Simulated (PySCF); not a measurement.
**Run report: HBr, frequency calculation**

- system: HBr
- method: RKS-based PBE0, H def2-TZVPD, Br def2-TZVPD; non-relativistic Hamiltonian; density fitting (PySCF 2.14.0)

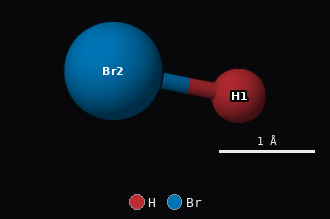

**Figure 1.** The structure (ball-and-stick view, seen at a tilt; atoms are numbered from 1 in the order of the input). Bond lengths as drawn: Br–H 1.42 Å.

## Input file
```python
from pyscf import gto, scf, dft
mol = gto.M(atom='''
H      0.000000     0.000000    -1.402759
Br     0.000000    -0.000000     0.017914''',
    basis={'H': 'def2-TZVPD', 'Br': 'def2-TZVPD'},
    charge=0, spin=0)
mf = dft.RKS(mol, xc='PBE0')
mf.grids.atom_grid = (75, 302)
aux = {'H': 'def2-universal-JKFIT', 'Br': 'def2-universal-JKFIT'}
mf = mf.density_fit(auxbasis=aux)
mf.conv_tol = 1e-09
mf.diis_space = 10
mf.max_cycle = 60
mf.verbose = 4
mf.kernel()
```

The script is an equivalent of the set-up of the self-consistent field. The run itself was carried out by a driver, which started from the orbitals of the step before it where there was one and computed the further properties.

Machine: 2 threads of Arm Neoverse V2, 24 GiB of memory available, shared host.

Command:
```bash
OMP_NUM_THREADS=2 python axn.py task.json out
```

## Output
```
init E= -2574.45911249512
  HOMO = -0.323111650149874  LUMO = -0.0177615356070859  gap/eV = 8.30900
cycle= 1 E= -2574.45911249512  delta_E= -7.28e-12  |g|= 1.62e-07  |ddm|= 2.26e-07
  HOMO = -0.323111689503664  LUMO = -0.0177615480405802  gap/eV = 8.30900
Extra cycle  E= -2574.45911249512  delta_E= 4.55e-12  |g|= 1.61e-07  |ddm|= 1.99e-07
converged SCF energy = -2574.45911249512
```

## Results in brief

- outcome: converged
- total energy: −2574.459112 hartree
- HOMO: −8.79 eV
- LUMO: −0.48 eV
- zero-point energy: 0.006086 hartree
- dipole moment: 0.88 D
- wavenumbers, lowest and highest: 2671 cm⁻¹
- wall time: 3.5 s (CPU time 6.1 s)
- peak memory: 0.54 GiB
